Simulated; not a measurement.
# Single-point calculation, with input and output: Al5Cu

- system: Al5Cu (P-3m1, 6 atoms in the cell)
- method: DFT LDA, scalar-relativistic, plane waves, PAW

The structure was made by a generator, so it may or may not be a known phase. The run did not end well.

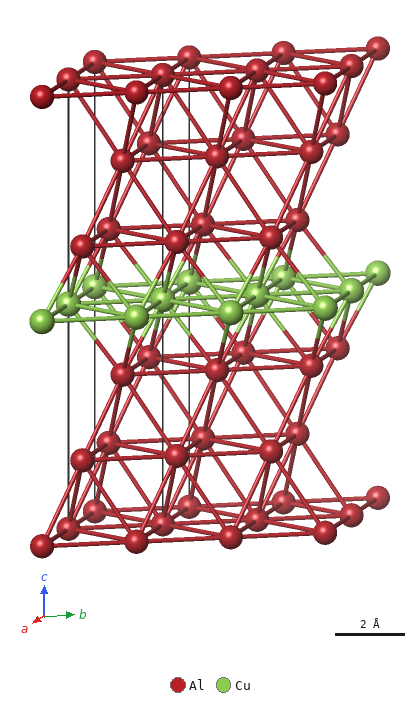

The structure (ball-and-stick view of the cell of the calculation, repeated 2 × 3 × 1, seen slightly off an axis). An atom can appear more than once, as a periodic image.

**Input file**
```yaml
crystal:
  lattice:
    - [2.8445971582, 0.0, 0.0]
    - [-1.4222985791, 2.4634934025, 0.0]
    - [0.0, 0.0, 13.3656915117]
  atoms:
    - { symbol: Al, position: [0.0, 0.0, 0.0] }
    - { symbol: Al, position: [0.3333333333, 0.6666666667, 0.8251470392] }
    - { symbol: Al, position: [0.6666666667, 0.3333333333, 0.6507923358] }
    - { symbol: Al, position: [0.3333333333, 0.6666666667, 0.3492076642] }
    - { symbol: Al, position: [0.6666666667, 0.3333333333, 0.1748529608] }
    - { symbol: Cu, position: [0.0, 0.0, 0.5] }
basis:
  ecutwfc: 420
kpoints:
  mp_grid: { grid: [18, 18, 4] }
  band_path:
    path:
      - [[0.0, 0.0, 0.0], [0.5, 0.0, 0.0], [0.33333333, 0.33333333, 0.0], [0.0, 0.0, 0.0], [0.0, 0.0, 0.5], [0.5, 0.0, 0.5], [0.33333333, 0.33333333, 0.5], [0.0, 0.0, 0.5]]
      - [[0.5, 0.0, 0.5], [0.5, 0.0, 0.0]]
      - [[0.33333333, 0.33333333, 0.5], [0.33333333, 0.33333333, 0.0]]
    npoints: 14
hamiltonian:
  xc: lda
scf:
  occupations: { method: gaussian, width: 0.1 }
  n_extra_bands: 15
output:
  forces: true
  stress: true
  eigenvalues: true
  populations: true
  dos: { projected: true, de: 0.02, nscf_kmesh: { grid: [22, 22, 5] } }
  bader: true
```

Machine: 1 thread of Arm Neoverse V2, 24 GiB of memory available, shared host.

Run as:
```bash
dft run input.yaml --threads 1 --pin off --max-ram 2560MiB --backend cpu --events-out ev --progress --plain --runs-dir out
```

**Output**
```
scf.n_extra_bands = 15 over 17 filled bands (N_el = 34.0): the run solves 32 bands
Engine: dft, aarch64-unknown-linux-gnu
Pseudopotentials: kind: paw
Pseudopotential: Al, paw, valence charge 3, recommended cutoff 420 eV (normal), Al.paw
Pseudopotential: Cu, paw, valence charge 19, recommended cutoff 420 eV (normal), Cu.paw
Functional definition: SPW92
  exchange = slater_x
  correlation = pw_c
Crystal: 6 atoms, lattice volume = 93.662 Å³
Basis set: ecut = 420 eV, 1857 PW (Γ)
Bands: 32, of which v1, the nominal top of the filled ones, is band 17 counted from 1 (16 counted from 0)
Symmetry: 12 space group operations
Space group: P-3m1 (ITA 164), of the structure as read, at distance tolerance 4.5e-5 Å
k-points: 138 of 1296
Non-local potential: Al, projectors of the file, l = 0: 2, l = 1: 2, l = 2: 1
Non-local potential: Cu, projectors of the file, l = 0: 3, l = 1: 2, l = 2: 3, l = 3: 1
PAW form: soft (Blöchl's): semilocal exchange-correlation on the pseudo side does not see the compensation charge
PAW frozen core: Al, regenerated for the run's functional, and the local potential with it (the file was generated under x = pbe(κ = 0.804, μ = 0.2195149727645171), c = pbe(β = 0.06672455060314922))
PAW frozen core: Cu, regenerated for the run's functional, and the local potential with it (the file was generated under x = pbe(κ = 0.804, μ = 0.2195149727645171), c = pbe(β = 0.06672455060314922))
PAW one-centre angular grid: Al, 110 points (default); XC on 64 Gauss nodes
PAW one-centre angular grid: Cu, 590 points (default); XC on 64 Gauss nodes
Initial density: superposition of atomic densities (neutral atoms: chi_scale 0, normalization atom), corrected by the library's trained network
Initial wavefunctions: pseudopotential atomic-orbital guess
Functional: x = slater, c = lda
SCF iter   1: F=—  HF=-9120.251971 eV  |F-HF|=—  |Δ(HF+E_count)|=         —  Δρ=5.61e-3  dr2=1.55e-1  ethr=1.77e-3  ⟨swp⟩=6.8  Hψ=24432  notcnv=0  defer=339
preconditioner: auto → none  [metal: Δε(μ)=0.025 eV  Ē_g=9.796 eV  σ=0.100 eV  W_gap=0.14  n_scr=8 (ndim 8)  ℏωp=19.6 eV  f_vac=0.000  D(μ)=2.66/eV (n_scr^D=8)  sad-step TF]
SCF iter   2: F=—  HF=-9120.253475 eV  |F-HF|=—  |Δ(HF+E_count)|=   1.50e-3  Δρ=8.16e-3  dr2=2.63e-1  ethr=4.55e-4  ⟨swp⟩=2.2  Hψ=7186  notcnv=0  defer=658
SCF iter   3: F=—  HF=-9120.240061 eV  |F-HF|=—  |Δ(HF+E_count)|=   1.34e-2  Δρ=3.31e-3  dr2=3.21e-2  ethr=4.55e-4  ⟨swp⟩=2.0  Hψ=4066  notcnv=0  defer=658
SCF iter   4: F=—  HF=-9120.236861 eV  |F-HF|=—  |Δ(HF+E_count)|=   3.20e-3  Δρ=1.53e-3  dr2=2.96e-3  ethr=9.43e-5  ⟨swp⟩=1.0  Hψ=5436  notcnv=0  defer=439
SCF iter   5: F=—  HF=-9120.236261 eV  |F-HF|=—  |Δ(HF+E_count)|=   6.00e-4  Δρ=3.90e-4  dr2=4.76e-4  ethr=8.71e-6  ⟨swp⟩=1.0  Hψ=3311  notcnv=0  defer=439
SCF iter   6: F=—  HF=-9120.236177 eV  |F-HF|=—  |Δ(HF+E_count)|=   8.41e-5  Δρ=7.34e-5  dr2=5.02e-6  ethr=1.40e-6  ⟨swp⟩=1.7  Hψ=3603  notcnv=0  defer=439
SCF iter   7: F=—  HF=-9120.236178 eV  |F-HF|=—  |Δ(HF+E_count)|=   4.87e-7  Δρ=4.02e-5  dr2=7.42e-7  ethr=1.48e-8  ⟨swp⟩=2.0  Hψ=4615  notcnv=0  defer=424
SCF iter   8: F=-9120.236178 eV  HF=-9120.236178 eV  |F-HF|=6.18e-9  |Δ(HF+E_count)|=   6.94e-8  Δρ=6.66e-6  dr2=1.97e-8  ethr=2.94e-10  ⟨swp⟩=9.4  Hψ=24495  notcnv=0
SCF 1 converged in 8 iterations: F = -9120.236178 eV  dr2 = 1.97e-8
  greatest PAW one-centre occupation: 1.000 electrons in one spin orbital (limit 2), on the Cu atom at site 5 (counted from 0), in its partial waves of l = 0
```

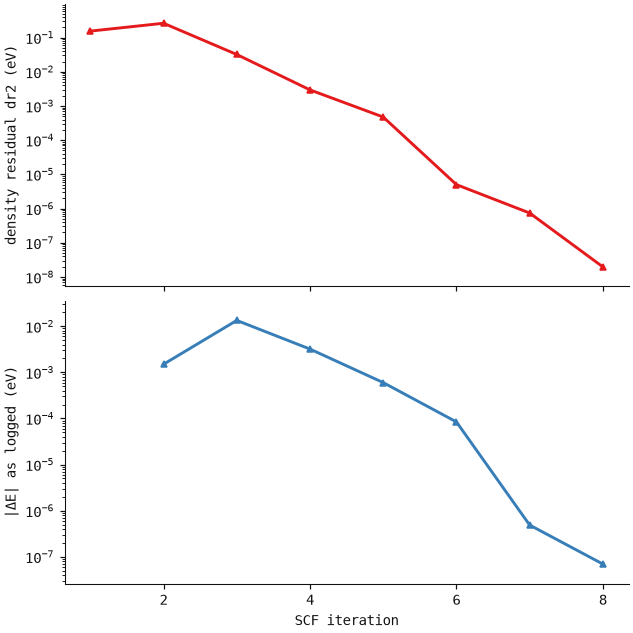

Convergence of the self-consistent field: density residual dr2 and size of the energy change against the SCF iteration. The run ended after 8 iterations.

```
NSCF: frozen V_eff on 129 k-points
NSCF: frozen V_eff on 236 k-points
```

**What the run reported**

- outcome: stopped at the time limit
- space group (tolerance 0.01 Å): P-3m1 (164)
- wall time: 84 s
- peak memory: 0.67 GiB

The run was cut off by its time limit, so the output is incomplete.
